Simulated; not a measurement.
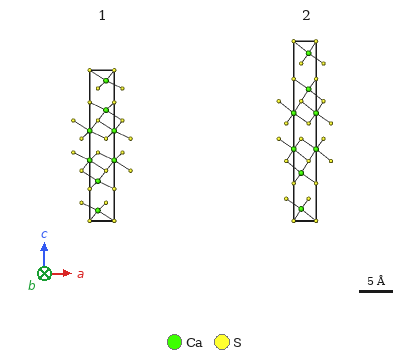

Two geometries of a crystal of Ca$_{2}$S$_{3}$ (built on the tetradymite_166 type) (coarse preliminary run), drawn at one scale. One is the start of a relaxation, the other its converged end. A ball-and-stick model of the conventional cell (3 times the calculation's cell), seen along the b axis. Lengths and directions refer to the drawn axes.

Level of theory: DFT PBE, scalar-relativistic, plane waves, PAW. Set-up: plane-wave cutoff 420 eV; k-point mesh 6 × 6 × 6; occupations gaussian; smearing width 0.1 eV; no spin polarisation; cell and atoms relaxed; force threshold 0.04 eV/Å; at most 70 steps.

Which of the two is the end point?

Answer. Structure 1 is the relaxed one. Case: tetradymite type (R-3m, No. 166). The largest moves relative to the cell, 0.074 Å, are those of S atoms. Largest moves by element: S 0.074 Å, Ca 0.055 Å. The volume changes by +0.9 %, with a = b 3.924 → 4.304 Å (+9.7 %), c 27.283 → 22.879 Å (−16.1 %). Among the contacts that change: Ca–S 2.905 → 2.945 Å. Bond angles that change, for instance: Ca–S–Ca 91.0° → 103.0°, S–Ca–S 91.0° → 103.0°, S–Ca–S 91.9° → 81.3°. The space group stays R-3m (No. 166). The energy falls by 0.333 eV per cell of the calculation in 5 accepted moves (7 points after the start). The largest force component goes from 0.57 to 0.008 eV/Å. The pressure goes from 0.61 to −0.16 GPa. The line search rejected the trial step at point 5 of the run, counted from 0. The SCF was repeated once at an unchanged geometry on a basis and grid sized afresh for the cell, which shifted the energy by 1.3 meV per cell of the calculation at most. The run took 22 s on 1 thread of Intel(R) Xeon(R) 6975P-C (Granite Rapids) (shared host), peak memory 0.46 GiB.

Limits of the set-up: without a dispersion correction the spacing of layers or molecules that only dispersion holds together is unreliable.
